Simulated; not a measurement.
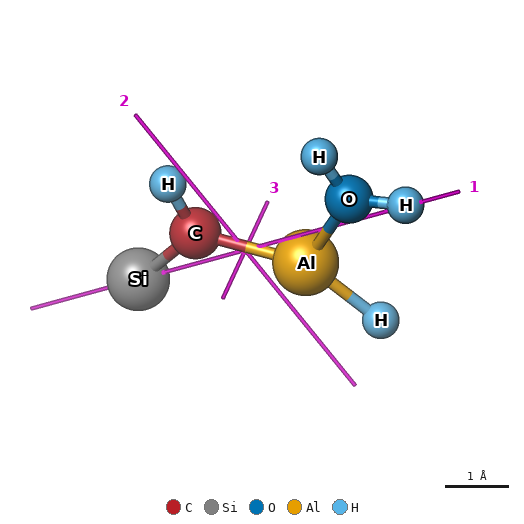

The three principal axes of inertia are drawn and numbered. Atoms fade into the background with distance from the viewer. The species has charge +1 and is a spin singlet. The computed structure is the end point of a PBE0-D4/def2-TZVP optimisation. No frequency run is at hand to confirm it as a minimum. Masses are those of the most abundant isotopes; constants are for the rigid equilibrium geometry.

### Which line is the a axis (least moment of inertia), which b and which c?

a is line 1, b is line 2, c is line 3; the moments are 24.0, 281, 305 u Å².

### Classify the rotor and give the rotational constants (cm⁻¹).

An asymmetric top (Cs): A = 0.703, B = 0.0599, C = 0.0552 cm⁻¹. Ray's parameter κ is −0.99, close to the prolate limit.

Time and hardware: the PBE-D4/def2-TZVPP run behind this (8 atoms in its input) took 2.2 s (wall time) on 2 threads of Intel Xeon 6975P-C. The host was shared with other jobs. The program was a development build.
